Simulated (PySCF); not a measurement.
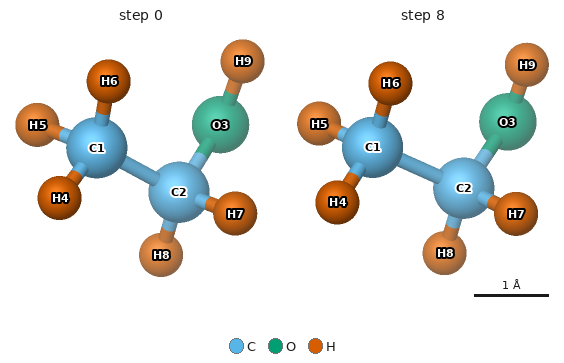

The structure of C$_{2}$H$_{6}$O before (left) and after (right) a relaxation, at one scale.

The picture is a ball-and-stick view, seen at a tilt.

The start comes from MMFF94s. Its atoms were then displaced at random by about 0.03 Å.

The calculation used PBE0-D3(BJ)/def2-SVP geometry optimisation, gas phase (PySCF). 

Summarise the run.

Answer. The largest moves after the best rigid fit, 0.10 Å, are those of H4 and H9. Largest moves by element: H 0.10 Å, O 0.10 Å, C 0.09 Å. Among the contacts that change: O3–H9 1.060 → 0.963 Å, C1–C2 1.436 → 1.517 Å, C1–H4 1.029 → 1.101 Å, C1–H5 1.170 → 1.101 Å. Bond angles that change, for instance: C2–C1–H6 118.5° → 111.1°, H4–C1–H5 102.0° → 108.5°, C1–C2–H8 115.2° → 109.8°. The energy falls by 64.4 kJ/mol in 8 geometry steps.

Run time: the PBE0-D3(BJ)/def2-SVP geometry optimisation behind this (9 atoms in its input) took 8.6 s of wall time on one thread of Arm Neoverse V2, with a peak memory of 0.3 GiB. The host was shared, so the time is rough.
